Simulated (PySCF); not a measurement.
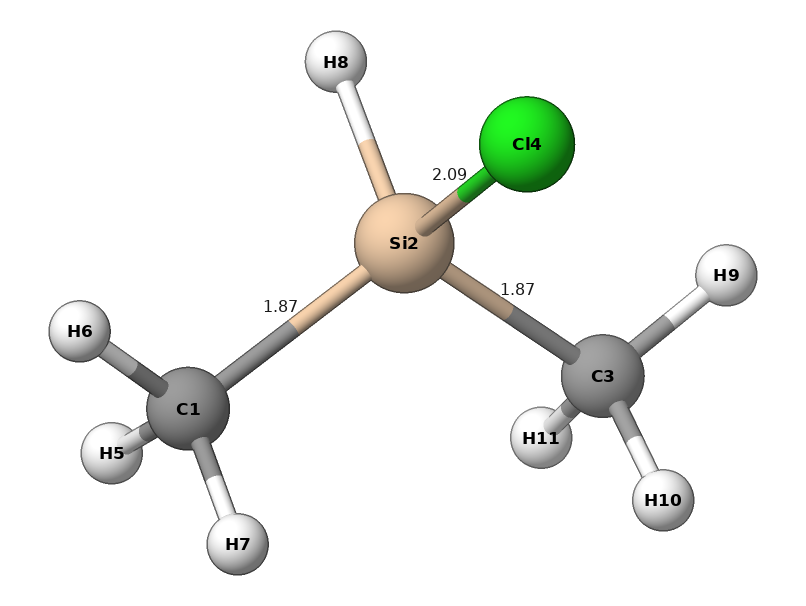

Bond lengths are marked in Å; every bond is drawn as one stick. The geometry was computed by an optimisation with PBE0-D3(BJ)/def2-SVP. No frequency run is at hand to confirm it as a minimum.

Q: Which of the marked bonds are single, double, triple or aromatic?

A: C1–Si2 single; Si2–C3 single; Si2–Cl4 single.

Q: Give the structure as SMILES.

A: C[SiH](C)Cl

Run time: the PBE0-D3(BJ)/def2-SVP geometry optimisation behind this (11 atoms in its input) took 22 s (wall time) on one thread (processor not recorded).
